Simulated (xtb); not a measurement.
Molecular dynamics of SiHBrCl₂ (charge +1) (part 1 of 2)

System: SiHBrCl₂, charge +1, multiplicity 2.
Method: GFN1-xTB, ALPB solvent octanol (xtb 6.7.1).

The dynamics carries a metadynamics bias. The geometry was optimised with GFN2-xTB.

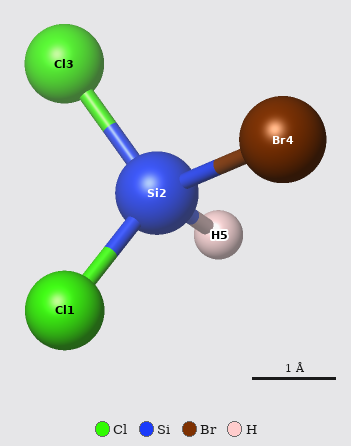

The input geometry (ball-and-stick view, seen at a tilt; atoms are numbered from 1 in the order of the input).

**The input (mol.xyz)**
```
5

Cl     1.67658    -0.79706     0.78174
Si    -0.02790     0.03164     0.11940
Cl     0.30986     1.87823    -0.59237
Br    -0.85690    -1.21989    -1.49169
H     -1.05174     0.03337     1.14141
```

**File detailed.inp**
```
$md
   temp=200
   time=0.5
   step=2
   dump=20
   hmass=4
   shake=1
   nvt=false
$metadyn
   kpush=0.01
   alp=0.6
$wall
   potential=logfermi
   sphere: 5.9, all
$end
```

Run as:
```bash
xtb mol.xyz --metadyn 100 -c 1 -u 1 -I detailed.inp --gfn 1 --alpb octanol --parallel 1 > mol.out 2> xtb.err
```

**What the program printed**
```
* xtb version 6.7.1
   ID    Z sym.   atoms
    1   17 Cl     1, 3
    2   14 Si     2
    3   35 Br     4
    4    1 H      5
spherical wallpotential with radius    3.1221458 Å

           -------------------------------------------------
          |                Calculation Setup                |
           -------------------------------------------------

          program call               : xtb mol.xyz --metadyn 100 -c 1 -u 1 -I detailed.inp --gfn 1 --alpb octanol --parallel 1
          coordinate file            : mol.xyz
          omp threads                :                     1

           -------------------------------------------------
          |                 G F N 1 - x T B                 |
           -------------------------------------------------

      * Hamiltonian:
        H0-scaling (s, p, d)           1.850000    2.250000    2.000000
        zeta-weighting                 0.000000
      * Dispersion:
        s8                             2.400000
        a1                             0.630000
        a2                             5.000000
        s9                             0.000000
      * Repulsion:
        kExp                           1.500000
        rExp                           1.000000
      * Coulomb:
        alpha                          2.000000
        third order                    atomic
        anisotropic                    false
      * Halogen bond correction:
        rad-scale                      1.300000
        damping                        0.440000

      * Solvation model:               ALPB
        Solvent                        octanol
        Parameter file                 internal GFN1-xTB/ALPB
        Dielectric constant                9.8629E+00
        Reference state                gsolv [1 M gas/solution]
        Free energy shift                  3.1830E-03 Eh       1.9974E+00 kcal/mol
        Temperature                        2.0000E+02 K
        Density                            8.3000E-01 kg/L
        Solvent mass                       1.3023E+02 g/mol
        Interaction kernel             P16
        Born radius scaling (c1)           1.8901E+00
        Born radii integrator          GBOBC
        Born offset                        0.0000E+00 a0       0.0000E+00 AA
        H-bond correction              true
        Ion screening                  false
        Surface tension                    1.0000E-05 Eh       1.5569E+01 dyn/cm
        Grid points                               230 per atom

          ...................................................
          :                      SETUP                      :
          :.................................................:
          :  # basis functions                  42          :
          :  # atomic orbitals                  38          :
          :  # shells                           14          :
          :  # electrons                        25          :
          :  # halogen bonds                     0          :
          :  max. iterations                   250          :
          :  Hamiltonian                  GFN1-xTB          :
          :  restarted?                      false          :
          :  GBSA solvation                   true          :
          :  PC potential                    false          :
          :  electronic temp.          300.0000000     K    :
          :  accuracy                    1.0000000          :
          :  -> integral cutoff          0.2500000E+02      :
          :  -> integral neglect         0.1000000E-07      :
          :  -> SCF convergence          0.1000000E-05 Eh   :
          :  -> wf. convergence          0.2000000E-04 e    :
          :  Broyden damping             0.4000000          :
          :  net charge                          1          :
          :  unpaired electrons                  1          :
          ...................................................

 iter      E             dE          RMSdq      gap      omega  full diag
   1    -14.3735636 -0.143736E+02  0.853E+00    4.17       0.0  T
   2    -14.4231441 -0.495805E-01  0.578E+00    7.14       1.0  T
   3    -14.4790461 -0.559019E-01  0.395E+00    6.01       1.0  T
   4    -14.5225351 -0.434890E-01  0.272E+00    6.97       1.0  T
   5    -14.5524533 -0.299182E-01  0.116E+00    7.18       1.0  T
   6    -14.5404477  0.120057E-01  0.209E+00    7.02       1.0  T
   7    -14.5535711 -0.131234E-01  0.113E+00    7.14       1.0  T
   8    -14.5523342  0.123685E-02  0.923E-01    7.04       1.0  T
   9    -14.5590493 -0.671510E-02  0.218E-01    7.18       1.0  T
  10    -14.5592472 -0.197843E-03  0.474E-02    7.18       1.0  T
  11    -14.5592565 -0.935855E-05  0.422E-02    7.18       1.1  T
  12    -14.5592662 -0.966621E-05  0.103E-02    7.19       4.3  T
  13    -14.5592667 -0.506515E-06  0.132E-03    7.19      33.9  T
  14    -14.5592667 -0.341612E-08  0.113E-03    7.19      39.7  T
  15    -14.5592667 -0.832141E-08  0.555E-04    7.19      80.5  T
  16    -14.5592667 -0.268627E-08  0.102E-04    7.19     439.5  T
  17    -14.5592667 -0.722054E-10  0.157E-05    7.19    2849.6  T

   *** convergence criteria satisfied after 17 iterations ***

         #    Occupation            Energy/Eh            Energy/eV
      -------------------------------------------------------------
         1        2.0000           -1.0095561             -27.4714
       ...           ...                  ...                  ...
         7        2.0000           -0.5680725             -15.4580
         8        2.0000           -0.5547606             -15.0958
         9        2.0000           -0.5542457             -15.0818
        10        1.9998           -0.5357911             -14.5796
        11        1.9996           -0.5348786             -14.5548
        12        1.5179           -0.5275721             -14.3560
        13        1.4827           -0.5274386             -14.3523 (HOMO)
        14                         -0.2633124              -7.1651 (LUMO)
        15                         -0.2499267              -6.8009
        16                         -0.2495936              -6.7918
        17                         -0.2066954              -5.6245
        18                         -0.1945194              -5.2931
       ...                                ...                  ...
        38                          1.3753704              37.4257
      -------------------------------------------------------------
                  HL-Gap            0.2641262 Eh            7.1872 eV
             Fermi-level           -0.4614399 Eh          -12.5564 eV

 SCC (total)                   0 d,  0 h,  0 min,  0.009 sec
 SCC setup                      ...        0 min,  0.000 sec (  1.842%)
 Dispersion                     ...        0 min,  0.000 sec (  0.174%)
 classical contributions        ...        0 min,  0.000 sec (  0.063%)
 integral evaluation            ...        0 min,  0.002 sec ( 19.543%)
 iterations                     ...        0 min,  0.004 sec ( 48.110%)
 molecular gradient             ...        0 min,  0.003 sec ( 28.546%)
 printout                       ...        0 min,  0.000 sec (  1.572%)

         :::::::::::::::::::::::::::::::::::::::::::::::::::::
         ::                     SUMMARY                     ::
         :::::::::::::::::::::::::::::::::::::::::::::::::::::
         :: total energy             -14.502090183860 Eh    ::
         :: w/o Gsasa/hb/shift       -14.494407695331 Eh    ::
         :: gradient norm              0.045328791836 Eh/a0 ::
         :: HOMO-LUMO gap              7.187240040704 eV    ::
         ::.................................................::
         :: SCC energy               -14.559266701253 Eh    ::
         :: -> electrostatic           0.093644260299 Eh    ::
         :: -> Gsolv                  -0.071340648288 Eh    ::
         ::    -> Gelec               -0.063658159759 Eh    ::
         ::    -> Gsasa               -0.009748377082 Eh    ::
         ::    -> Ghb                 -0.001117118990 Eh    ::
         ::    -> Gshift               0.003183007543 Eh    ::
         :: repulsion energy           0.059760375277 Eh    ::
         :: dispersion energy         -0.002583873605 Eh    ::
         :: halogen bond corr.         0.000000000000 Eh    ::
         :: add. restraining           0.000000015720 Eh    ::
         :: total charge               1.000000000476 e     ::
         :::::::::::::::::::::::::::::::::::::::::::::::::::::

           -------------------------------------------------
          |                Property Printout                |
           -------------------------------------------------

    * Orbital Energies and Occupations

         #    Occupation            Energy/Eh            Energy/eV
      -------------------------------------------------------------
         1        2.0000           -1.0095561             -27.4714
         2        2.0000           -1.0086776             -27.4475
         3        2.0000           -0.8146530             -22.1678
         4        2.0000           -0.6807464             -18.5241
         5        2.0000           -0.5716646             -15.5558
         6        2.0000           -0.5697309             -15.5032
         7        2.0000           -0.5680725             -15.4580
         8        2.0000           -0.5547606             -15.0958
         9        2.0000           -0.5542457             -15.0818
        10        1.9998           -0.5357911             -14.5796
        11        1.9996           -0.5348786             -14.5548
        12        1.5179           -0.5275721             -14.3560
        13        1.4827           -0.5274386             -14.3523 (HOMO)
        14                         -0.2633124              -7.1651 (LUMO)
        15                         -0.2499267              -6.8009
        16                         -0.2495936              -6.7918
        17                         -0.2066954              -5.6245
        18                         -0.1945194              -5.2931
        19                         -0.1931454              -5.2558
        20                         -0.1708392              -4.6488
        21                         -0.1670786              -4.5464
        22                         -0.1490730              -4.0565
        23                         -0.1428286              -3.8866
        24                         -0.1401618              -3.8140
       ...                                ...                  ...
        38                          1.3753704              37.4257
      -------------------------------------------------------------
                  HL-Gap            0.2641262 Eh            7.1872 eV
             Fermi-level           -0.4614399 Eh          -12.5564 eV
```

Run time: the xtb run behind this (5 atoms in its input) took 1.8 s of wall time on one thread of Arm Neoverse V1. The host was shared with other jobs.
